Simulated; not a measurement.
## Geometry relaxation of SnH₈O₂

SnH₈O₂, computed with RKS r2SCAN/def2-SVP.

The input holds or restrains some coordinates. It belongs to a series of runs on one base structure; here: pulled along the bonds that form and break, towards end B. Figures and captions count atoms from 1; the log counts them from 0 in places.

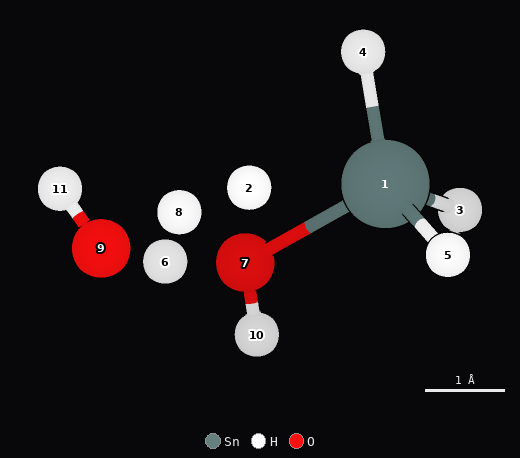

Figure 1. The structure as given in the input (ball-and-stick view, seen at a tilt; atoms are numbered from 1 in the order of the input). Sticks mark near contacts.

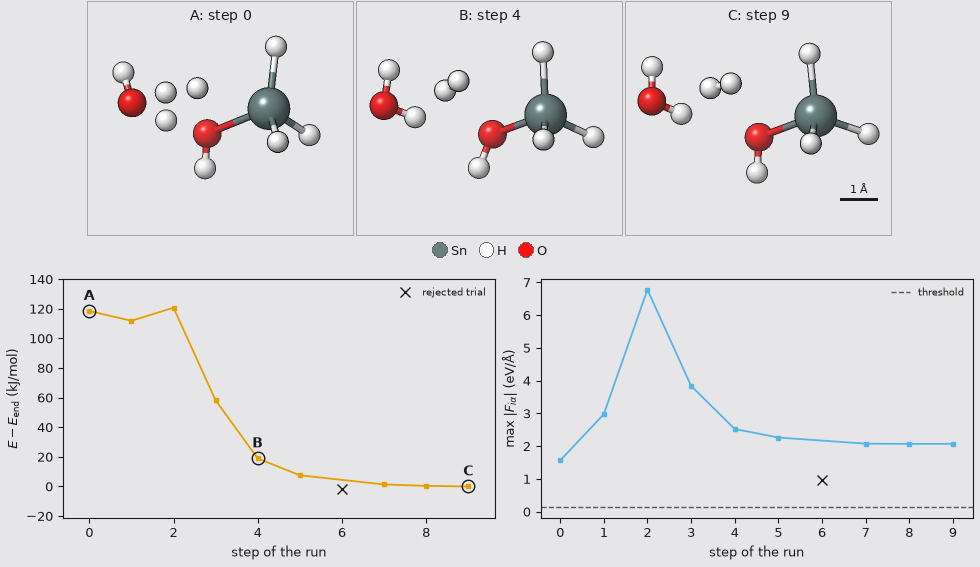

Figure 2. Frames of the restrained relaxation (ball-and-stick view, seen at a tilt) above the curves, on which the letters mark them (the first geometry is step 0 here and step 1 in the log).

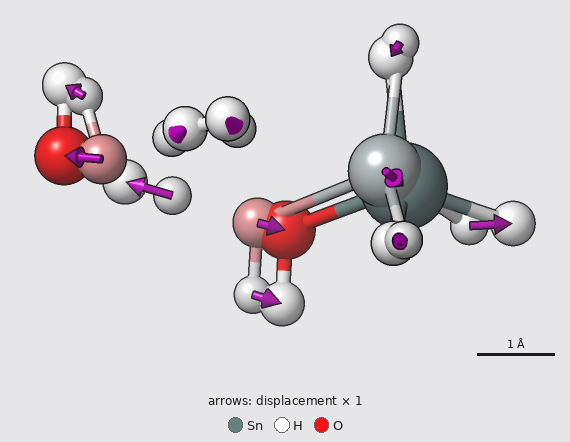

Figure 3. Start (faint) and end (solid) with the displacements as pink arrows, at true length (ball-and-stick view, seen at a tilt). The two geometries are laid on each other by the best rigid fit. The atom that moves furthest after the best rigid fit is H6 (0.65 Å). Largest moves by element: H 0.65 Å, O 0.57 Å, Sn 0.45 Å. Distances before and after: Sn1–O7 2.395 → 2.035 Å, H6–O9 1.275 → 0.970 Å, H2–H8 0.983 → 0.704 Å, Sn1–H5 1.726 → 1.712 Å. New bonds form: H2–H8 (0.98 → 0.70 Å), H6–O9 (1.27 → 0.97 Å). Among the angles that change: H3–Sn1–O7 84.9° → 106.3°, H4–Sn1–H5 127.9° → 114.0°, H5–Sn1–O7 119.8° → 109.8°. After 9 geometry steps the energy has fallen by 118.5 kJ/mol. The largest force component goes from 1.6 to 2.1 eV/Å. The line search rejected the trial step at point 6 (counted from 0) and went back. (Atoms are counted from 1 in the order of the input.)

The input that produced these results follows, with the program's output.

Input
```yaml
crystal:
  periodic: [false, false, false]
  atoms:
    - { symbol: Sn, position_ang: [-0.4876, 0.8637, -1.2507] }
    - { symbol: H, position_ang: [-0.2941, 1.0944, 0.973] }
    - { symbol: H, position_ang: [-0.2743, 0.2123, -2.8274] }
    - { symbol: H, position_ang: [-2.1619, 0.7086, -0.9368] }
    - { symbol: H, position_ang: [0.4538, 2.3102, -1.2949] }
    - { symbol: H, position_ang: [0.5771, -1.1044, 0.7685] }
    - { symbol: O, position_ang: [0.5076, -1.1824, -0.5024] }
    - { symbol: H, position_ang: [0.036, 0.3675, 1.5457] }
    - { symbol: O, position_ang: [0.4955, -0.7431, 1.9882] }
    - { symbol: H, position_ang: [1.4054, -1.305, -0.7992] }
    - { symbol: H, position_ang: [-0.2574, -1.2219, 2.3361] }
basis:
  gaussian: { orbitals: def2-SVP }
hamiltonian:
  xc: r2scan
relax:
  f_tol: 0.15
  max_steps: 25
  restrain:
    - { distance: [0, 6], at: 2.05, k: 30.0 }
    - { distance: [5, 8], at: 0.97, k: 30.0 }
    - { distance: [7, 1], at: 0.62, k: 30.0 }
    - { distance: [0, 1], at: 3.0, k: 30.0 }
    - { distance: [5, 6], at: 2.27, k: 30.0 }
    - { distance: [7, 8], at: 2.27, k: 30.0 }
```

Launch command:
```bash
dft run input.yaml --threads 2 --pin off --max-ram 3072MiB --backend cpu --events-out ev --progress --plain --runs-dir out
```

What the program printed
```
The last accepted step is kept in [file] (removed where the run ends without a failure and the disk answers)
Engine: dft, aarch64-unknown-linux-gnu
Functional definition: r2SCAN
  parameter k0 = 0.174
  parameter k1 = 0.065
  parameter a1 = 4.9479
  exchange = r2scan_x(k0 = k0, k1 = k1, a1 = a1)
  correlation = r2scan_c
1041 factors; their error is unknown
mean field evaluation 1: about -10042.2982 eV, gradient 6.5e1 eV
mean field evaluation 2: about -9942.2595 eV, gradient 1.9e2 eV
mean field evaluation 4: about -10049.7427 eV, gradient 7.3e0 eV
mean field evaluation 8: about -10049.9249 eV, gradient 2.8e-1 eV
mean field evaluation 16: about -10049.9041 eV, gradient 5.3e-5 eV
mean field -10049.90411630 eV, -369.3271642043 hartree, gradient 1.6e-5 eV, S^2 0.000000; 0 other end points of the search recorded, 0 dependent functions left out
the calculation of the forces begins
reference -10049.90412834 eV, -369.3271646469 hartree; 23, 23 occupied and 71, 71 virtual orbitals, 1041 factors
relax step   1: F+E_penalty+E_count = -10049.90411630 eV  Δ(F+E_penalty+E_count) = +0.000e0 eV  max|allowed force component| = 1.565e0 eV/Å  E_restraint = 43.24771818 eV  max|allowed force component, restraints' pulls added| = 3.852e1 eV/Å  Δτ_max = 0.0000 Å  (27 SCF iters, accepted)
  distance Sn 0 - O 6 = 2.3952 Å
  distance H 5 - O 8 = 1.2747 Å
  distance H 7 - H 1 = 0.9825 Å
  distance Sn 0 - H 1 = 2.2440 Å
  distance H 5 - O 6 = 1.2752 Å
  distance H 7 - O 8 = 1.2808 Å
these checks for a lower state are left out or cut short: starts, cluster_reference, orbital_swaps, neighbouring_geometries, increment
1041 factors; their error is unknown
mean field -10049.97222465 eV, -369.3296671402 hartree, gradient 6.1e-6 eV, S^2 0.000000; 0 other end points of the search recorded, 0 dependent functions left out
[... from here on the field's lines of each further geometry are left out, up to the last ...]
relax step   2: F+E_penalty+E_count = -10049.97222465 eV  Δ(F+E_penalty+E_count) = -6.811e-2 eV  max|allowed force component| = 2.978e0 eV/Å  E_restraint = 16.12391343 eV  max|allowed force component, restraints' pulls added| = 2.592e1 eV/Å  Δτ_max = 0.1947 Å  (35 SCF iters, accepted)
relax step   3: F+E_penalty+E_count = -10049.88123806 eV  Δ(F+E_penalty+E_count) = +9.099e-2 eV  max|allowed force component| = 6.780e0 eV/Å  E_restraint = 3.72947658 eV  max|allowed force component, restraints' pulls added| = 8.750e0 eV/Å  Δτ_max = 0.1944 Å  (32 SCF iters, accepted)
relax step   4: F+E_penalty+E_count = -10050.52927460 eV  Δ(F+E_penalty+E_count) = -6.480e-1 eV  max|allowed force component| = 3.845e0 eV/Å  E_restraint = 0.21476735 eV  max|allowed force component, restraints' pulls added| = 3.646e0 eV/Å  Δτ_max = 0.1951 Å  (33 SCF iters, accepted)
relax step   5: F+E_penalty+E_count = -10050.93627406 eV  Δ(F+E_penalty+E_count) = -4.070e-1 eV  max|allowed force component| = 2.526e0 eV/Å  E_restraint = 0.11150514 eV  max|allowed force component, restraints' pulls added| = 9.366e-1 eV/Å  Δτ_max = 0.1997 Å  (27 SCF iters, accepted)
relax step   6: F+E_penalty+E_count = -10051.05428007 eV  Δ(F+E_penalty+E_count) = -1.180e-1 eV  max|allowed force component| = 2.267e0 eV/Å  E_restraint = 0.11050382 eV  max|allowed force component, restraints' pulls added| = 8.741e-1 eV/Å  Δτ_max = 0.2000 Å  (27 SCF iters, accepted)
relax step   7: F+E_penalty+E_count = -10051.14866812 eV  Δ(F+E_penalty+E_count) = -9.439e-2 eV  max|allowed force component| = 9.808e-1 eV/Å  E_restraint = 0.23813996 eV  max|allowed force component, restraints' pulls added| = 1.950e0 eV/Å  Δτ_max = 0.1942 Å  (28 SCF iters, rejected (line search))
relax step   8: F+E_penalty+E_count = -10051.11850949 eV  Δ(F+E_penalty+E_count) = -6.423e-2 eV  max|allowed force component| = 2.079e0 eV/Å  E_restraint = 0.11237405 eV  max|allowed force component, restraints' pulls added| = 3.421e-1 eV/Å  Δτ_max = 0.0970 Å  (28 SCF iters, accepted)
relax step   9: F+E_penalty+E_count = -10051.12845201 eV  Δ(F+E_penalty+E_count) = -9.943e-3 eV  max|allowed force component| = 2.072e0 eV/Å  E_restraint = 0.11042409 eV  max|allowed force component, restraints' pulls added| = 2.012e-1 eV/Å  Δτ_max = 0.1000 Å  (27 SCF iters, accepted)
the calculation of the forces begins
reference -10051.13279763 eV, -369.3723174104 hartree; 23, 23 occupied and 71, 71 virtual orbitals, 1041 factors
relax step  10: F+E_penalty+E_count = -10051.13278521 eV  Δ(F+E_penalty+E_count) = -4.333e-3 eV  max|allowed force component| = 2.073e0 eV/Å  E_restraint = 0.10940331 eV  max|allowed force component, restraints' pulls added| = 2.984e-2 eV/Å  Δτ_max = 0.1069 Å  (26 SCF iters, accepted)
  distance Sn 0 - O 6 = 2.0352 Å
  distance H 5 - O 8 = 0.9702 Å
  distance H 7 - H 1 = 0.7036 Å
  distance Sn 0 - H 1 = 3.0027 Å
  distance H 5 - O 6 = 2.2613 Å
  distance H 7 - O 8 = 2.2716 Å
1041 factors; their error is unknown
mean field evaluation 96: about -10051.1328 eV, gradient 7.8e-3 eV
mean field -10051.13278521 eV, -369.3723169539 hartree, gradient 2.5e-5 eV, S^2 0.000000; 1 other end points of the search recorded, 0 dependent functions left out
the calculation of the forces begins
reference -10051.13279763 eV, -369.3723174104 hartree; 23, 23 occupied and 71, 71 virtual orbitals, 1041 factors
Total energy: -10051.13279763 eV, -369.3723174104 hartree
Atom 0 at    -0.413912     0.638968    -1.637524 Å, force     0.172691    -0.374237     0.083212 eV/Å
Atom 1 at    -0.338852     1.427598     1.258740 Å, force    -0.897428     2.072676    -1.059061 eV/Å
Atom 2 at    -0.489890     0.383398    -3.334035 Å, force     0.001531    -0.001709     0.000028 eV/Å
Atom 3 at    -1.954026     0.601638    -0.912168 Å, force     0.008683    -0.003808    -0.000461 eV/Å
Atom 4 at     0.498241     2.038678    -1.265351 Å, force     0.005062    -0.005176     0.001301 eV/Å
Atom 5 at     0.611820    -1.290099     1.387922 Å, force    -0.011353     0.030098    -0.245321 eV/Å
Atom 6 at     0.492965    -1.005089    -0.852157 Å, force    -0.163571     0.336489     0.076328 eV/Å
Atom 7 at    -0.085320     0.853833     1.577443 Å, force     0.878695    -1.994530     1.135123 eV/Å
Atom 8 at     0.584606    -1.174278     2.350844 Å, force     0.043821    -0.043432     0.017549 eV/Å
Atom 9 at     1.416493    -1.047932    -1.139757 Å, force    -0.016312    -0.012212     0.007930 eV/Å
Atom 10 at    -0.322024    -1.426815     2.566142 Å, force    -0.021820    -0.004158    -0.016627 eV/Å
Dipole moment:    -0.178665     0.167145    -0.515767 e Å
```

Trajectory as extended XYZ (Å, eV, eV/Å), 10 frames, from step=1 to step=10
```
11
Properties=species:S:1:pos:R:3:forces:R:3 step=1 energy=-10049.90412
Sn   -0.4876    0.8637   -1.2507    0.7375  -1.0996   0.9571
H    -0.2941    1.0944    0.9730   -0.0252  -0.0122  -0.4995
H    -0.2743    0.2123   -2.8274    0.1000  -0.1585  -0.1331
H    -2.1619    0.7086   -0.9368    0.0235   0.1982   0.0414
H     0.4538    2.3102   -1.2949   -0.2228  -0.0169   0.1193
H     0.5771   -1.1044    0.7685   -0.2132   0.3204   0.0294
O     0.5076   -1.1824   -0.5024   -1.2690   1.2695   1.3520
H     0.0360    0.3675    1.5457    0.0584  -0.4786  -0.0838
O     0.4955   -0.7431    1.9882    0.6116   0.1932  -1.5651
H     1.4054   -1.3050   -0.7992    0.7368   0.0124  -0.4149
H    -0.2574   -1.2219    2.3361   -0.5376  -0.2278   0.1971
11
Properties=species:S:1:pos:R:3:forces:R:3 step=2 energy=-10049.97222
Sn   -0.4654    0.7753   -1.3908    0.6630  -0.3460   2.3365
H    -0.2759    1.1123    1.1660   -1.3064   2.9785  -1.5715
H    -0.2704    0.2022   -2.8477    0.1343  -0.6705  -2.5105
H    -2.1569    0.7111   -0.9385    0.7283   0.0617   0.0707
H     0.4472    2.3039   -1.2942   -0.4810  -0.7668   0.2663
H     0.5755   -1.0930    0.9425   -0.3819   0.3276   2.4536
O     0.4640   -1.1118   -0.6726   -0.6232   1.2191   0.5823
H    -0.0230    0.5246    1.4810    0.9397  -1.9665   1.1841
O     0.5652   -0.8821    2.0274    0.8811  -1.0556  -2.3796
H     1.4080   -1.3033   -0.8171   -0.2553   0.4997  -0.3342
H    -0.2682   -1.2394    2.3441   -0.2985  -0.2810  -0.0977
11
Properties=species:S:1:pos:R:3:forces:R:3 step=3 energy=-10049.88124
Sn   -0.4505    0.7300   -1.4688    0.3433   0.4801   2.6964
H    -0.2973    1.1951    1.2473   -2.8548   6.7796  -2.6515
H    -0.2696    0.1904   -2.9045    0.0506  -0.6807  -3.3515
H    -2.1389    0.7110   -0.9360    0.9058   0.0010  -0.0200
H     0.4379    2.2856   -1.2877   -0.5089  -0.9155   0.1956
H     0.5916   -1.1178    1.1347   -0.1606  -0.2808  -2.2449
O     0.4296   -1.0610   -0.8393    0.4577   0.2679   0.8318
H    -0.0722    0.6525    1.4649    2.6975  -6.2220   2.6064
O     0.6454   -1.0524    2.0695   -0.2933  -0.3031   2.3147
H     1.3967   -1.2892   -0.8209   -1.1741   0.8534  -0.2690
H    -0.2727   -1.2443    2.3409    0.5369   0.0201  -0.1080
11
Properties=species:S:1:pos:R:3:forces:R:3 step=4 energy=-10050.52928
Sn   -0.4333    0.7138   -1.5335    0.1744  -0.0532   0.7820
H    -0.3437    1.3439    1.3647   -1.5648   3.8447  -0.6068
H    -0.2868    0.1892   -3.0696   -0.1952   0.0604  -1.5436
H    -2.0726    0.7090   -0.9385    0.5577  -0.0335  -0.0428
H     0.4082    2.2255   -1.2745   -0.1635  -0.4845   0.1387
H     0.6404   -1.1736    1.2368    0.0698  -0.0798  -2.2859
O     0.4005   -1.0470   -0.9452    0.8092  -0.1460   1.1046
H    -0.0968    0.7241    1.4542    1.5511  -3.6382   0.6780
O     0.6916   -1.2085    2.1709   -1.1628  -0.0891   2.0156
H     1.3680   -1.2331   -0.8367   -1.1117   0.6889  -0.3102
H    -0.2755   -1.2433    2.3715    1.0358  -0.0696   0.0702
11
Properties=species:S:1:pos:R:3:forces:R:3 step=5 energy=-10050.93627
Sn   -0.4206    0.6824   -1.5824    0.2326  -0.4416  -0.0901
H    -0.3703    1.3802    1.3549   -1.2054   2.5262  -0.3209
H    -0.3581    0.2796   -3.2327   -0.1339   0.2093  -0.2915
H    -2.0024    0.6966   -0.9322    0.0963  -0.0737  -0.0097
H     0.4067    2.1525   -1.2350    0.0675  -0.2160   0.0557
H     0.6736   -1.2244    1.3053    0.1092  -0.1042  -0.6427
O     0.3856   -1.0598   -0.9108    0.7500   0.1610   0.7056
H    -0.0690    0.7551    1.4181    1.1894  -2.3962   0.4250
O     0.6774   -1.2135    2.2687   -0.9220  -0.0536   0.3067
H     1.3668   -1.1600   -0.8784   -0.9366   0.3810  -0.2414
H    -0.2896   -1.2888    2.4246    0.7528   0.0078   0.1034
11
Properties=species:S:1:pos:R:3:forces:R:3 step=6 energy=-10051.05428
Sn   -0.4336    0.6804   -1.6296    0.2569  -0.4528   0.1384
H    -0.3462    1.3793    1.2983   -1.0294   2.2665  -0.5955
H    -0.4024    0.3202   -3.2948   -0.0829   0.1126  -0.1917
H    -2.0035    0.6780   -0.9541    0.0715  -0.0447  -0.0391
H     0.4209    2.1238   -1.2593    0.0359  -0.1209   0.0090
H     0.6379   -1.4181    1.3402    0.0708   0.1279   0.0251
O     0.4095   -1.0072   -0.8658    0.6533   0.1802   0.3469
H    -0.0671    0.7571    1.4657    1.0345  -2.1644   0.6698
O     0.6749   -1.2218    2.2964   -0.8089  -0.1576  -0.2505
H     1.3929   -1.0549   -0.9011   -0.8741   0.2560  -0.1296
H    -0.2833   -1.2368    2.5041    0.6724  -0.0029   0.0173
11
Properties=species:S:1:pos:R:3:forces:R:3 step=7 energy=-10051.14867 accepted=F
Sn   -0.4310    0.6584   -1.6665    0.2141  -0.3813   0.1996
H    -0.3971    1.3665    1.2530   -0.3510   0.6007  -0.2341
H    -0.4422    0.3622   -3.3536   -0.0134   0.0184  -0.0505
H    -1.9942    0.6418   -0.9862    0.0126  -0.0186  -0.0124
H     0.4457    2.0815   -1.2797    0.0095  -0.0663  -0.0152
H     0.5722   -1.4767    1.3692    0.1674   0.3115   0.1527
O     0.4362   -0.9842   -0.8322    0.7919   0.2603  -0.1054
H     0.0312    0.8632    1.5952    0.3018  -0.5390   0.2808
O     0.6509   -1.2060    2.3084   -0.7831  -0.3748  -0.3038
H     1.4108   -0.9988   -0.9969   -0.9808   0.0673   0.1208
H    -0.2824   -1.3080    2.5894    0.6310   0.1218  -0.0326
11
Properties=species:S:1:pos:R:3:forces:R:3 step=8 energy=-10051.11851
Sn   -0.4300    0.6578   -1.6536    0.1215  -0.3919   0.0818
H    -0.3259    1.3613    1.2663   -1.0375   2.0790  -0.8211
H    -0.4495    0.3623   -3.3414   -0.0170   0.0403  -0.0382
H    -1.9886    0.6375   -0.9653   -0.0018  -0.0109  -0.0104
H     0.4449    2.0787   -1.2680    0.0451  -0.0448   0.0042
H     0.6006   -1.3879    1.3668    0.0153   0.0542  -0.1894
O     0.4322   -1.0009   -0.8525    0.1608   0.3245   0.1354
H    -0.0269    0.7754    1.5175    1.0251  -1.9799   0.8957
O     0.6419   -1.2392    2.3261   -0.2271  -0.0621  -0.0582
H     1.3995   -0.9762   -0.9574   -0.2645   0.0085  -0.0253
H    -0.2982   -1.2691    2.5617    0.1800  -0.0168   0.0255
11
Properties=species:S:1:pos:R:3:forces:R:3 step=9 energy=-10051.12845
Sn   -0.4263    0.6511   -1.6530    0.1809  -0.3805   0.0928
H    -0.3327    1.3769    1.2600   -0.9906   2.0722  -0.9435
H    -0.4684    0.3779   -3.3467   -0.0071   0.0145  -0.0074
H    -1.9778    0.6234   -0.9511    0.0026  -0.0110  -0.0026
H     0.4710    2.0570   -1.2673    0.0155  -0.0104  -0.0048
H     0.5935   -1.3475    1.3814    0.0100   0.0445  -0.2489
O     0.4629   -0.9919   -0.8476    0.0119   0.3041   0.0665
H    -0.0515    0.7991    1.5470    0.9752  -1.9793   1.0183
O     0.6239   -1.2189    2.3427   -0.1198  -0.0578   0.0176
H     1.4125   -1.0041   -1.0525   -0.1817   0.0092   0.0148
H    -0.3070   -1.3231    2.5871    0.1031  -0.0055  -0.0028
11
Properties=species:S:1:pos:R:3:forces:R:3 step=10 energy=-10051.13278
Sn   -0.4139    0.6390   -1.6375    0.1727  -0.3742   0.0832
H    -0.3389    1.4276    1.2587   -0.8974   2.0727  -1.0591
H    -0.4899    0.3834   -3.3340    0.0015  -0.0017   0.0000
H    -1.9540    0.6016   -0.9122    0.0087  -0.0038  -0.0005
H     0.4982    2.0387   -1.2654    0.0051  -0.0052   0.0013
H     0.6118   -1.2901    1.3879   -0.0114   0.0301  -0.2453
O     0.4930   -1.0051   -0.8522   -0.1636   0.3365   0.0763
H    -0.0853    0.8538    1.5774    0.8787  -1.9945   1.1351
O     0.5846   -1.1743    2.3508    0.0438  -0.0434   0.0175
H     1.4165   -1.0479   -1.1398   -0.0163  -0.0122   0.0079
H    -0.3220   -1.4268    2.5661   -0.0218  -0.0042  -0.0166
```

Key numbers

```tsv
quantity	value
outcome	converged under the restraints of the input
total energy	−10051.1328 eV
mean-field energy	−10051.1328 eV
largest force (length of the vector) at the end, held atoms and coordinates included	2.495 eV/Å
hardware	2 threads of Arm Neoverse V1, 24 GiB of memory available, shared host
wall time	28 s (CPU time 55 s)
peak memory	0.15 GiB
```
